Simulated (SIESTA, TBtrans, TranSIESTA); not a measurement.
**Green-function transport: Ag(111) with the stacking steps -**

A study of how the conductance of Ag(111) with the stacking steps - changes with the level of theory. The current runs along the third cell vector; the first and last atoms are layers of the leads.

Main program and level: SIESTA 5.4.2, TranSIESTA 5.4.2 and TBtrans 5.4.2; PBE, numerical atomic orbitals (DZP), PseudoDojo norm-conserving files converted to PSML; other levels are named step by step, in the first sound run; inputs show where later runs differ.

## (1) Set-up

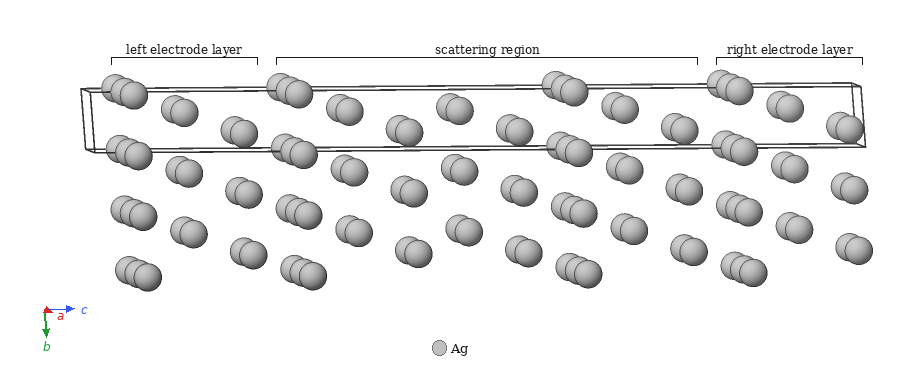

The starting structure, seen from the side, with the c axis across the page (silver light grey). 2×3×1 cells are drawn. Some periodic images of atoms are drawn too.

The cell holds 14 atoms: 14 Ag. Cell: a = 2.934 Å, b = 2.934 Å, c = 33.544 Å, α = 90.0°, β = 90.0°, γ = 60.0°. Regions: left electrode layer, 3 atoms (3 Ag); scattering region, 8 atoms (8 Ag); right electrode layer, 3 atoms (3 Ag). The structure's axis is c.

Coordinates:

```cif
data_structure
_symmetry_space_group_name_H-M 'P 1'
_symmetry_Int_Tables_number 1
_cell_length_a 2.9345
_cell_length_b 2.9345
_cell_length_c 33.5441
_cell_angle_alpha 90.000
_cell_angle_beta 90.000
_cell_angle_gamma 60.000
_cell_volume 250.16
loop_
_atom_site_label
_atom_site_type_symbol
_atom_site_fract_x
_atom_site_fract_y
_atom_site_fract_z
_atom_site_occupancy
Ag1 Ag 0.00000 0.00000 0.03571 1
Ag2 Ag 0.33333 0.33333 0.10714 1
Ag3 Ag 0.66667 0.66667 0.17857 1
Ag4 Ag 0.00000 0.00000 0.25000 1
Ag5 Ag 0.33333 0.33333 0.32143 1
Ag6 Ag 0.66667 0.66667 0.39286 1
Ag7 Ag 0.33333 0.33333 0.46429 1
Ag8 Ag 0.66667 0.66667 0.53571 1
Ag9 Ag 0.00000 0.00000 0.60714 1
Ag10 Ag 0.33333 0.33333 0.67857 1
Ag11 Ag 0.66667 0.66667 0.75000 1
Ag12 Ag 0.00000 0.00000 0.82143 1
Ag13 Ag 0.33333 0.33333 0.89286 1
Ag14 Ag 0.66667 0.66667 0.96429 1
```

## (2) One principal layer of the lead

First the electrode alone: a periodic run of one principal layer, saved for the self-energies. Its Fermi level is the reference for all that follows.

ELEC.fdf reads:

```
SystemLabel ELEC
NumberOfAtoms 3
NumberOfSpecies 1
%block ChemicalSpeciesLabel
  1 47 Ag
%endblock ChemicalSpeciesLabel
LatticeConstant 1.0 Ang
%block LatticeVectors
  2.934493 0.000000 0.000000
  1.467247 2.541346 0.000000
  0.000000 0.000000 7.188011
%endblock LatticeVectors
AtomicCoordinatesFormat Ang
%block AtomicCoordinatesAndAtomicSpecies
  0.000000 0.000000 1.198002 1
  1.467247 0.847115 3.594005 1
  2.934493 1.694230 5.990009 1
%endblock AtomicCoordinatesAndAtomicSpecies
XC.Functional GGA
XC.Authors PBE
PAO.BasisSize DZP
PAO.EnergyShift 0.01 Ry
PAO.SplitNorm 0.15
Mesh.Cutoff 300 Ry
ElectronicTemperature 300 K
Spin non-polarized
MaxSCFIterations 200
SCF.MustConverge true
SCF.DM.Tolerance 0.0001
SCF.H.Tolerance 0.001 eV
SCF.Mixer.Method Pulay
SCF.Mixer.Weight 0.05
SCF.Mixer.History 10
WriteMullikenPop 1
%block kgrid.MonkhorstPack
  10 0 0 0.0
  0 10 0 0.0
  0 0 14 0.0
%endblock kgrid.MonkhorstPack
Diag.ParallelOverK true
TS.HS.Save true
TS.DE.Save true
```

On the command line:

```console
> OMP_NUM_THREADS=1 mpirun -n 4 siesta ELEC.fdf > dzp.lead.out
```

What it wrote:

```text
[set-up: chosen lines alone; mixer, timer, moment and ruler lines and repeats of a warning are left out throughout]
                           *  WELCOME TO SIESTA  *
reinit: Reading from file ELEC.fdf
reinit: System Label: ELEC
Semicore shell(s) with  8 electrons included in the valence for Ag
%block PAO.Basis                 # Define Basis set
# WARNING: This information might be incomplete!
Ag                    5                    # Species label, number of l-shells
 n=4   0   1                         # n, l, Nzeta
   2.481
   1.000
 n=5   0   2                         # n, l, Nzeta
   6.899      5.057
   1.000      1.000
 n=4   1   1                         # n, l, Nzeta
   2.799
   1.000
 n=5   1   1                         # n, l, Nzeta
   6.899
   1.000
 n=4   2   2                         # n, l, Nzeta
   4.369      2.859
   1.000      1.000
%endblock PAO.Basis
siesta: System type = bulk
initatomlists: Number of atoms, orbitals, and projectors:      3    57    54
redata: Spin configuration                          = none
redata: Mesh Cutoff                                 =   300.0000 Ry
redata: Max. number of SCF Iter                     =      200
Total number of electrons:    57.000000
siesta: k-grid: Number of k-points = 760
Attempting to read DM from file... Failed...
InitMesh: MESH = 30 x 30 x 80 = 72000
InitMesh: Mesh cutoff (required, used) =   300.000   342.345 Ry
[...]
iscf     Eharris(eV)        E_KS(eV)     FreeEng(eV)     dDmax    Ef(eV) dHmax(eV)
   scf:    1   -12609.992095   -12638.371466   -12638.375308  1.349223 -0.303037 13.182233
   scf:    2   -12645.039118   -12641.787698   -12641.791225  0.179071 -0.604562 11.370322
   scf:    3   -12655.484517   -12651.381116   -12651.382944  0.856052 -1.965038  0.532763
   scf:    4   -12651.155062   -12651.314077   -12651.316139  0.082569 -2.120808  0.960460
   scf:    5   -12651.437263   -12651.393599   -12651.395409  0.107363 -2.164997  0.157018
   scf:    6   -12651.392949   -12651.394383   -12651.396178  0.011278 -2.122913  0.090804
   scf:    7   -12651.394932   -12651.394672   -12651.396470  0.001655 -2.125541  0.065088
   scf:    8   -12651.394975   -12651.394832   -12651.396634  0.001727 -2.126657  0.045880
   scf:    9   -12651.395044   -12651.394978   -12651.396785  0.002716 -2.131169  0.002835
mix: Pulay -- inversion failed, > SVD [rank/size] 3 / 8
   scf:   10   -12651.394978   -12651.394978   -12651.396786  0.000058 -2.131390  0.001565
   scf:   11   -12651.394978   -12651.394978   -12651.396786  0.000017 -2.131394  0.001403
   scf:   12   -12651.394978   -12651.394978   -12651.396786  0.000023 -2.131377  0.001294
   scf:   13   -12651.394978   -12651.394978   -12651.396786  0.000130 -2.131423  0.000028
   scf:   14   -12651.394978   -12651.394978   -12651.396786  0.000000 -2.131423  0.000027
SCF Convergence by DM+H criterion
max |DM_out - DM_in|         :     0.0000003098
max |H_out - H_in|      (eV) :     0.0000267198
SCF cycle converged after 14 iterations
[...]
siesta: E_KS(eV) =           -12651.3950
[...]
Max    0.001372    constrained
[...]
siesta: Final energy (eV):
siesta:  Band Struct. =   -1807.171453
siesta:       Kinetic =    4323.185322
siesta:       Hartree =    2980.725958
siesta:         Edftu =       0.000000
siesta:       Eso     =       0.000000
siesta:    Ext. field =       0.000000
siesta:         Exch. =   -1786.315010
siesta:         Corr. =    -103.403201
siesta:     Bulk bias =       0.000000
siesta:   Exch.-corr. =   -1889.718211
siesta:  Ion-electron =  -10510.199583
siesta:       Ion-ion =   -7555.388464
siesta:       Ekinion =       0.000000
siesta: D3 dispersion =       0.000000
siesta:         Total =  -12651.394978
siesta:         Fermi =      -2.131423
[...]
WARNING: BASIS_ENTHALPY and BASIS_HARRIS_ENTHALPY files are deprecated. They will be removed in future releases.
[...]
Mulliken Atomic Populations:
Atom #   charge [q] valence [e]  Species
     1     0.000044   18.999956  Ag
     2    -0.000089   19.000089  Ag
     3     0.000044   18.999956  Ag
--------------------
 Total     0.000000
[...]
Job completed
Job completed
```

Run time: 10 s. Hardware: 4 MPI ranks of Arm Neoverse V2, shared host; peak memory 0.72 GiB.

This step gave:

| Quantity | Value |
| --- | --- |
| free energy | -12651.3968 eV |
| Fermi energy | -2.131 eV |
| orbitals | 57 |
| largest coupling past the next principal layer | 0 eV |

SIESTA lists orbital radii in bohr. The longest on the lead's atoms, 6.90 bohr, is 3.65 Å, so two such orbitals overlap up to 7.30 Å; the nearest atoms of layers two apart are 9.73 Å apart. The projectors of the pseudopotentials let the Hamiltonian reach a little farther than the overlap.

The open system couples each principal layer to its neighbours alone. The stored Hamiltonian has no element past the next layer.

## (3) The junction at zero bias, case PBE, DZP

This step: PBE, numerical atomic orbitals (DZP), PseudoDojo norm-conserving files converted to PSML; open system by non-equilibrium Green functions (TranSIESTA 5.4.2).

Now the junction itself. A periodic cycle gives a start, then the density is found from Green functions with open boundaries, summed on a complex contour that starts below the deepest valence shell.

DEV.fdf reads:

```
SystemLabel DEV
NumberOfAtoms 14
NumberOfSpecies 1
%block ChemicalSpeciesLabel
  1 47 Ag
%endblock ChemicalSpeciesLabel
LatticeConstant 1.0 Ang
%block LatticeVectors
  2.934493 0.000000 0.000000
  1.467247 2.541346 0.000000
  0.000000 0.000000 33.544051
%endblock LatticeVectors
AtomicCoordinatesFormat Ang
%block AtomicCoordinatesAndAtomicSpecies
  0.000000 0.000000 1.198002 1
  1.467247 0.847115 3.594005 1
  2.934493 1.694230 5.990009 1
  0.000000 0.000000 8.386013 1
  1.467247 0.847115 10.782016 1
  2.934493 1.694230 13.178020 1
  1.467247 0.847115 15.574024 1
  2.934493 1.694230 17.970027 1
  0.000000 0.000000 20.366031 1
  1.467247 0.847115 22.762034 1
  2.934493 1.694230 25.158038 1
  0.000000 0.000000 27.554042 1
  1.467247 0.847115 29.950045 1
  2.934493 1.694230 32.346049 1
%endblock AtomicCoordinatesAndAtomicSpecies
XC.Functional GGA
XC.Authors PBE
PAO.BasisSize DZP
PAO.EnergyShift 0.01 Ry
PAO.SplitNorm 0.15
Mesh.Cutoff 300 Ry
ElectronicTemperature 300 K
Spin non-polarized
MaxSCFIterations 200
SCF.MustConverge true
SCF.DM.Tolerance 0.002
SCF.H.Tolerance 0.03 eV
TS.SCF.DM.Tolerance 0.0001
TS.SCF.H.Tolerance 2.205e-04 Ry
SCF.Mixer.Method Pulay
SCF.Mixer.Weight 0.05
SCF.Mixer.History 10
WriteMullikenPop 1
%block kgrid.MonkhorstPack
  10 0 0 0.0
  0 10 0 0.0
  0 0 2 0.0
%endblock kgrid.MonkhorstPack
%block TS.Elecs
  Left
  Right
%endblock TS.Elecs
%block TS.Elec.Left
  HS ELEC.TSHS
  DM-init bulk
  chemical-potential Left
  semi-inf-direction -A3
  electrode-position 1
  bulk true
  Eta 0.0001 eV
  Out-of-core true
  tbt.Out-of-core false
%endblock TS.Elec.Left
%block TS.Elec.Right
  HS ELEC.TSHS
  DM-init bulk
  chemical-potential Right
  semi-inf-direction +A3
  electrode-position end -1
  bulk true
  Eta 0.0001 eV
  Out-of-core true
  tbt.Out-of-core false
%endblock TS.Elec.Right
%block TS.ChemPots
  Left
  Right
%endblock TS.ChemPots
%block TS.ChemPot.Left
  mu V/2
  contour.eq
    begin
      C-Left
      T-Left
    end
%endblock TS.ChemPot.Left
%block TS.Contour.C-Left
  part circle
  from -110.0 eV + V/2 to -10 kT + V/2
  points 40
  method g-legendre
%endblock TS.Contour.C-Left
%block TS.Contour.T-Left
  part tail
  from prev to inf
  points 10
  method g-fermi
%endblock TS.Contour.T-Left
%block TS.ChemPot.Right
  mu -V/2
  contour.eq
    begin
      C-Right
      T-Right
    end
%endblock TS.ChemPot.Right
%block TS.Contour.C-Right
  part circle
  from -110.0 eV - V/2 to -10 kT - V/2
  points 40
  method g-legendre
%endblock TS.Contour.C-Right
%block TS.Contour.T-Right
  part tail
  from prev to inf
  points 10
  method g-fermi
%endblock TS.Contour.T-Right
TS.Elecs.Neglect.Principal true
TS.Contours.Eq.Pole 2.5 eV
%block TS.Contours.nEq
  neq
%endblock TS.Contours.nEq
%block TS.Contour.nEq.neq
  part line
  from -|V|/2 - 5 kT to |V|/2 + 5 kT
  delta 0.02 eV
  method mid-rule
%endblock TS.Contour.nEq.neq
Diag.ParallelOverK true
SaveElectrostaticPotential true
DM.UseSaveDM true
SolutionMethod transiesta
TS.Voltage 0 eV
TS.SCF.dQ.Converge false
TS.Contours.nEq.Eta 0.005 eV
```

On the command line:

```console
> OMP_NUM_THREADS=1 mpirun -n 4 siesta DEV.fdf > dzp.scf0.out
```

What it wrote:

```text
[set-up: chosen lines alone; mixer, timer, moment and ruler lines and repeats of a warning are left out throughout]
                           *  WELCOME TO SIESTA  *
reinit: Reading from file DEV.fdf
reinit: System Label: DEV
Semicore shell(s) with  8 electrons included in the valence for Ag
# WARNING: This information might be incomplete!
siesta: System type = bulk
initatomlists: Number of atoms, orbitals, and projectors:     14   266   252
redata: Spin configuration                          = none
redata: Mesh Cutoff                                 =   300.0000 Ry
redata: Max. number of SCF Iter                     =      200
Total number of electrons:   266.000000
siesta: k-grid: Number of k-points = 116
Electrode: Left has very few k-points in the semi-infinite direction, at least 20 is recommended.
ts: Voltage                                         =    0.0000 Volts
ts: Electronic temperature                          =  300.000000 K
ts: Solution method                                 =    BTD
ts:           >> Electrodes <<
ts: >> Left
ts:   Semi-infinite direction for electrode         = negative wrt. E3
ts:   Chemical shift                                =    0.000000 eV
ts:   Electronic temperature                        =  300.000000 K
ts:   Bulk H, S in electrode region                 =    T
ts: >> Right
ts:   Semi-infinite direction for electrode         = positive wrt. E3
ts:   Chemical shift                                =    0.000000 eV
ts:   Electronic temperature                        =  300.000000 K
ts:   Bulk H, S in electrode region                 =    T
ts:            >> Residual contour <<
ts:    Number of poles                              =   16
ts:          >> Equilibrium contour <<
 Left principal cell is perfect!
 Right principal cell is perfect!
Attempting to read DM, EDM from TSDE file... Failed...
Attempting to read DM from file... Failed...
transiesta: Initialization run using siesta
InitMesh: MESH = 30 x 30 x 360 = 324000
InitMesh: Mesh cutoff (required, used) =   300.000   318.329 Ry
[...]
iscf     Eharris(eV)        E_KS(eV)     FreeEng(eV)     dDmax    Ef(eV) dHmax(eV)
   scf:    1   -58845.706797   -58978.746300   -58978.761664  1.411667 -0.311083 16.054457
   scf:    2   -58989.698462   -58988.763146   -58988.778212  0.187573 -0.572033 56.517971
   scf:    3   -58966.359539   -58978.552425   -58978.565869  0.019062 -0.441101 80.876045
   scf:    4   -59053.425651   -59028.607528   -59028.617535  0.525202 -1.913568 11.663829
   scf:    5   -59044.018226   -59039.390891   -59039.400149  0.374385 -3.003826  9.081327
   scf:    6   -59039.838623   -59039.645120   -59039.654121  0.014416 -3.047324  6.265034
   scf:    7   -59039.767421   -59039.808453   -59039.817197  0.010256 -3.068618  0.945292
   scf:    8   -59039.807461   -59039.807966   -59039.816709  0.000131 -3.069333  1.006558
   scf:    9   -59039.514515   -59039.697485   -59039.706141  0.014142 -3.170825  5.223869
   scf:   10   -59039.620085   -59039.783681   -59039.792429  0.025801 -3.140601  2.873732
   scf:   11   -59039.655215   -59039.781190   -59039.789820  0.021551 -3.216614  3.097212
   scf:   12   -59039.823491   -59039.816382   -59039.825061  0.003057 -3.222714  0.333548
   scf:   13   -59039.815797   -59039.816385   -59039.825044  0.002636 -3.233885  0.478457
   scf:   14   -59039.817414   -59039.817251   -59039.825919  0.001229 -3.236200  0.042079
   scf:   15   -59039.817372   -59039.817339   -59039.826014  0.001516 -3.236231  0.037011
   scf:   16   -59039.817347   -59039.817345   -59039.826021  0.000262 -3.235219  0.009355
SCF Convergence by DM+H criterion
max |DM_out - DM_in|         :     0.0002615572
max |H_out - H_in|      (eV) :     0.0093553062
SCF cycle converged after 16 iterations
[...]
*  WELCOME TO TRANSIESTA  *
[...]
transiesta: Initializing bulk DM in electrodes.
[...]
transiesta: Charge distribution, target =    266.00000
Total charge                  [Q]  :    265.99885
Device                        [D]  :    151.72511
Left                          [E1] :    56.72443
Left                 / device [C1] :     0.27460
Right                         [E2] :    56.72443
Right                / device [C2] :     0.27471
Other                         [O]  :      0.27557
Excess charge                [dQ]  : -1.15226E-03
ts-q:         D        E1        C1        E2        C2         dQ
ts-q:   151.757    56.724     0.262    56.724     0.264  0.777E-02
[...]
iscf     Eharris(eV)        E_KS(eV)     FreeEng(eV)     dDmax    Ef(eV) dHmax(eV)
ts-scf:    1   -67364.951505   -67365.380781   -67365.380781  0.006963 -3.235219  2.228780
ts-q:   151.556    56.724     0.238    56.724     0.249 -0.233E+00
ts-scf:    2   -67361.323534   -67364.160240   -67364.160240  0.013369 -3.235219  8.228027
ts-q:   151.726    56.724     0.302    56.724     0.291  0.437E-01
ts-scf:    3   -67369.050198   -67366.469799   -67366.469799  0.033365 -3.235219  2.270993
ts-q:   151.729    56.724     0.272    56.724     0.288  0.130E-01
ts-scf:    4   -67365.276961   -67365.920090   -67365.920090  0.015134 -3.235219  1.144004
ts-q:   151.728    56.724     0.275    56.724     0.273  0.697E-03
ts-scf:    5   -67365.514159   -67365.732540   -67365.732540  0.007462 -3.235219  0.155551
ts-q:   151.727    56.724     0.273    56.724     0.274 -0.707E-03
ts-scf:    6   -67365.729684   -67365.732042   -67365.732042  0.000861 -3.235219  0.048859
ts-q:   151.726    56.724     0.274    56.724     0.274 -0.883E-03
ts-scf:    7   -67365.751923   -67365.742091   -67365.742091  0.000229 -3.235219  0.013213
ts-q:   151.726    56.724     0.275    56.724     0.275  0.127E-03
ts-scf:    8   -67365.799121   -67365.770056   -67365.770056  0.000282 -3.235219  0.007494
ts-q:   151.726    56.724     0.274    56.724     0.274 -0.132E-02
ts-scf:    9   -67365.744394   -67365.758029   -67365.758029  0.000220 -3.235219  0.022243
ts-q:   151.727    56.724     0.275    56.724     0.275  0.112E-02
ts-scf:   10   -67365.817958   -67365.786673   -67365.786673  0.000426 -3.235219  0.025253
ts-q:   151.725    56.724     0.273    56.724     0.274 -0.429E-02
ts-scf:   11   -67365.653521   -67365.723167   -67365.723167  0.001055 -3.235219  0.078595
ts-q:   151.726    56.724     0.275    56.724     0.275 -0.302E-03
ts-scf:   12   -67365.830056   -67365.774444   -67365.774444  0.000920 -3.235219  0.033289
ts-q:   151.726    56.724     0.274    56.724     0.275 -0.302E-03
ts-scf:   13   -67365.763919   -67365.769185   -67365.769185  0.000135 -3.235219  0.001579
ts-q:   151.726    56.724     0.275    56.724     0.275 -0.268E-03
ts-scf:   14   -67365.769867   -67365.769507   -67365.769507  0.000011 -3.235219  0.000853
SCF Convergence by DM+H criterion
max |DM_out - DM_in|         :     0.0000107171
max |H_out - H_in|      (eV) :     0.0008532100
     Q(TS) - Q(dev)          :    -0.0002678946
SCF cycle converged after 14 iterations
[...]
siesta: E_KS(eV) =           -59039.7967
[...]
Max    0.078943    constrained
[...]
Max    0.046671    constrained
[...]
transiesta: Charge distribution, target =    266.00000
Total charge                  [Q]  :    265.99973
Device                        [D]  :    151.72610
Left                          [E1] :    56.72443
Left                 / device [C1] :     0.27451
Right                         [E2] :    56.72443
Right                / device [C2] :     0.27468
Other                         [O]  :      0.27557
Excess charge                [dQ]  : -2.67895E-04
[...]
siesta: Final energy (eV):
siesta:  Band Struct. =   -8724.211924
siesta:       Kinetic =   20175.323433
siesta:       Hartree =   13619.503403
siesta:         Edftu =       0.000000
siesta:       Eso     =       0.000000
siesta:    Ext. field =       0.000000
siesta:         Exch. =   -8336.236160
siesta:         Corr. =    -482.546777
siesta:     Bulk bias =       0.000000
siesta:   Exch.-corr. =   -8818.782937
siesta:  Ion-electron =  -48757.588167
siesta:       Ion-ion =  -35258.252473
siesta:       Ekinion =       0.000000
siesta: D3 dispersion =       0.000000
siesta:         Total =  -59039.796741
ts:         E-dN  =       0.000000
ts:     Band Stru =   -4981.076601
ts:       Kinetic =   11531.725725
ts:      Ion-elec =  -48439.963225
ts:         Total =  -67365.769507
siesta:         Fermi =      -3.235219
siesta: Atomic forces (eV/Ang):
siesta:      1   -0.000000   -0.000000   -0.000433
siesta:      2   -0.000000    0.000000   -0.000134
siesta:      3   -0.000002   -0.000000    0.074788
siesta:      4    0.000000   -0.000000    0.046671
siesta:      5   -0.000001   -0.000001    0.015703
siesta:      6   -0.000015   -0.000008    0.017095
siesta:      7    0.000016    0.000009   -0.015503
siesta:      8    0.000001    0.000002   -0.014325
siesta:      9   -0.000000   -0.000001   -0.004421
siesta:     10   -0.000001   -0.000000   -0.002020
siesta:     11    0.000002    0.000002   -0.037586
siesta:     12    0.000003    0.000001   -0.078943
siesta:     13   -0.000001    0.000000   -0.000972
siesta:     14    0.000001    0.000001    0.000390
siesta: ----------------------------------------
siesta:    Tot    0.000001    0.000005    0.000309
[...]
WARNING: BASIS_ENTHALPY and BASIS_HARRIS_ENTHALPY files are deprecated. They will be removed in future releases.
[...]
Mulliken Atomic Populations:
Atom #   charge [q] valence [e]  Species
     1     0.000044   18.999956  Ag
     2    -0.000109   19.000109  Ag
     3     0.000592   18.999408  Ag
     4    -0.002736   19.002736  Ag
     5     0.006590   18.993410  Ag
     6    -0.004380   19.004380  Ag
     7    -0.004080   19.004080  Ag
     8     0.006701   18.993299  Ag
     9    -0.002447   19.002447  Ag
    10    -0.000074   19.000074  Ag
    11    -0.000277   19.000277  Ag
    12     0.000496   18.999504  Ag
    13    -0.000098   19.000098  Ag
    14     0.000044   18.999956  Ag
--------------------
 Total     0.000268
[...]
Job completed
Job completed
```

The job ended after 93 s (4 MPI ranks; peak memory 0.93 GiB).

This step gave:

- orbitals: 266
- excess charge of the open region: -2.68e-4 e

The open region is not held to a fixed charge; it ends 2.7e-4 electron under neutrality, which is small.

(Part 1 of 3 ends here.)

[Logs are printed without paths, hosts, clocks, repeated set-up lines and the standing remarks that a program may print on its own settings, such as how far it seeks lower states.]

[Hosts, paths, dates, database ids (printed as entryN), source tags and the programs' standing remarks are cut or masked in the printed files.]

[The hand estimate by Mott's formula is printed only where it lies within 25 % of the full integral.]
